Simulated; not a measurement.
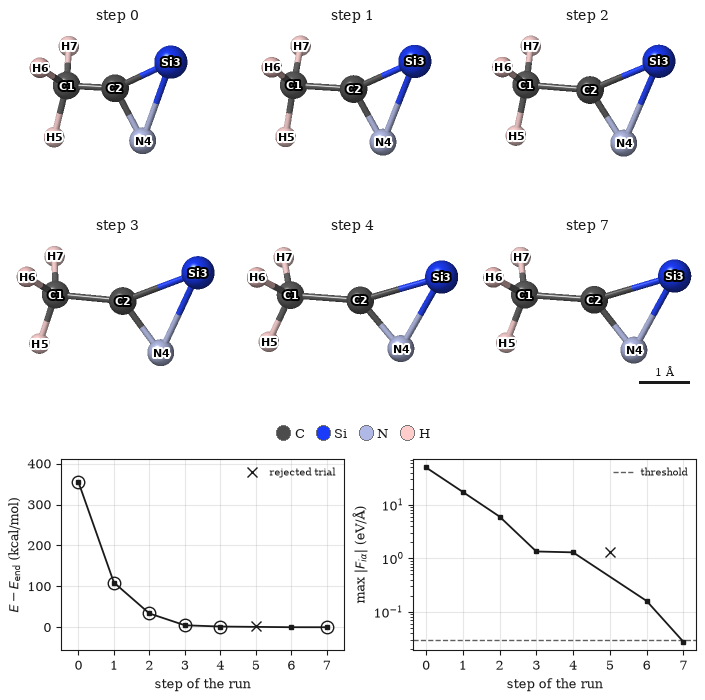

Frames of a relaxation of C2H3NSi, marked on the history of the run. A ball-and-stick model, seen at a tilt.



Level of theory: RKS PBE-D4/def2-SVP.

The input:
```yaml
crystal:
  periodic: [false, false, false]
  atoms:
    - {symbol: C, position_ang: [-0.159347, 0.553226, -0.114885]}
    - {symbol: C, position_ang: [0.057192, -0.451640, 0.023090]}
    - {symbol: Si, position_ang: [-0.114093, -1.772257, -0.237017]}
    - {symbol: N, position_ang: [0.909559, -0.741168, 0.827948]}
    - {symbol: H, position_ang: [0.535503, 1.105296, 0.596408]}
    - {symbol: H, position_ang: [0.042190, 0.701566, -1.226781]}
    - {symbol: H, position_ang: [-1.271005, 0.604978, 0.131237]}
basis:
  gaussian: {orbitals: def2-SVP}
hamiltonian: {xc: pbe, dispersion: d4}
relax: {f_tol: 0.03, max_steps: 250}
```

Command:
```bash
dft run in.yaml --threads 2 --pin off --events-out ev --progress --plain --max-ram 4352MiB
```

**What happens along the run?**

Si3 moves most after the best rigid fit: 0.72 Å. Largest moves by element: Si 0.72 Å, N 0.46 Å, H 0.38 Å, C 0.25 Å. Some distances before and after: C1–Si3 2.329 → 3.272 Å, C1–N4 1.925 → 2.531 Å, C2–Si3 1.357 → 1.834 Å, C1–C2 1.037 → 1.488 Å. Bond angles that change, for instance: C2–N4–Si3 48.9° → 68.8°, Si3–C2–N4 89.1° → 69.7°, C1–C2–N4 117.9° → 130.1°. Over 6 accepted moves (7 points after the start) the energy falls by 355.1 kcal/mol. Largest force component: 50 eV/Å at the start, 0.028 eV/Å at the end. The line search rejected the trial step at point 5 of the run, counted from 0. From step 0 to 1: Si3 moves most (0.19 Å), energy −245.8 kcal/mol. From step 1 to 2: Si3 moves most (0.19 Å), energy −75.6 kcal/mol. From step 2 to 3: Si3 moves most (0.20 Å), energy −28.9 kcal/mol. From step 3 to 4: Si3 moves most (0.20 Å), energy −3.11 kcal/mol. From step 4 to 7: N and H atoms move most (0.06 Å), energy −1.70 kcal/mol.

```json
{"step": "0", "E − E(0), kcal/mol": "0.00", "largest force component, eV/Å": "49.8393", "note": ""}
{"step": "1", "E − E(0), kcal/mol": "-245.79", "largest force component, eV/Å": "17.4104", "note": ""}
{"step": "2", "E − E(0), kcal/mol": "-321.37", "largest force component, eV/Å": "6.0270", "note": ""}
{"step": "3", "E − E(0), kcal/mol": "-350.25", "largest force component, eV/Å": "1.3437", "note": ""}
{"step": "4", "E − E(0), kcal/mol": "-353.37", "largest force component, eV/Å": "1.2935", "note": ""}
{"step": "5", "E − E(0), kcal/mol": "-351.25", "largest force component, eV/Å": "1.3277", "note": "rejected"}
{"step": "6", "E − E(0), kcal/mol": "-355.02", "largest force component, eV/Å": "0.1601", "note": ""}
{"step": "7", "E − E(0), kcal/mol": "-355.06", "largest force component, eV/Å": "0.0277", "note": ""}
```

Cost: the run behind this (7 atoms in its input) took 11 s of wall time on 2 threads of Arm Neoverse V1. The host was shared with other jobs. The program was a development build.
